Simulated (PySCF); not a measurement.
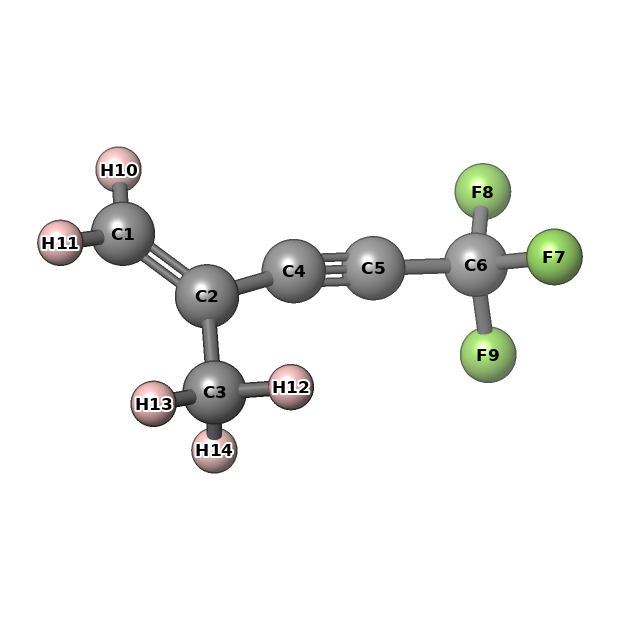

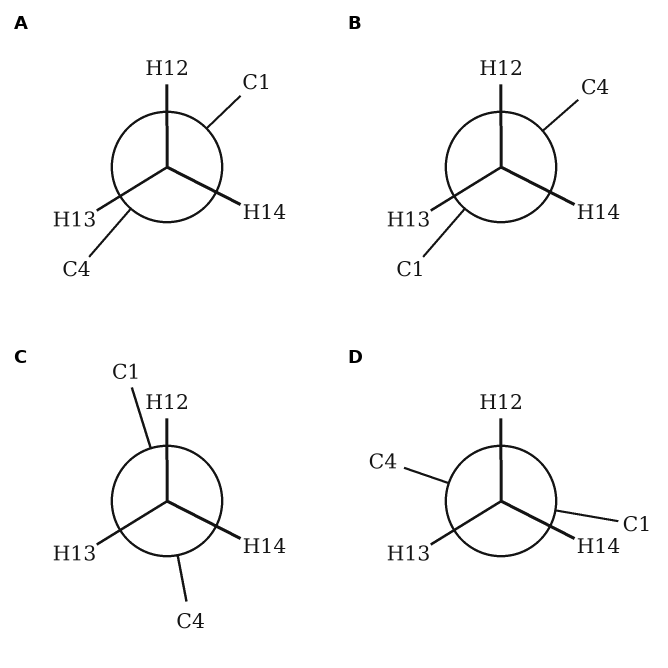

Atoms fade into the background with distance from the viewer. Bonds that would overlap in a projection are set slightly apart. Geometry: a frame of a GFN2-xTB molecular-dynamics simulation, not a minimum.

Which Newman projection shows the view along C3–C2, with C3 in front?

Answer. B. The torsion angle H12–C3–C2–C1 is −134°, anticlinal.

The PBE0/pcSseg-1 NMR shielding run behind this (14 atoms in its input) took 56 s of wall time on one thread (processor not recorded).
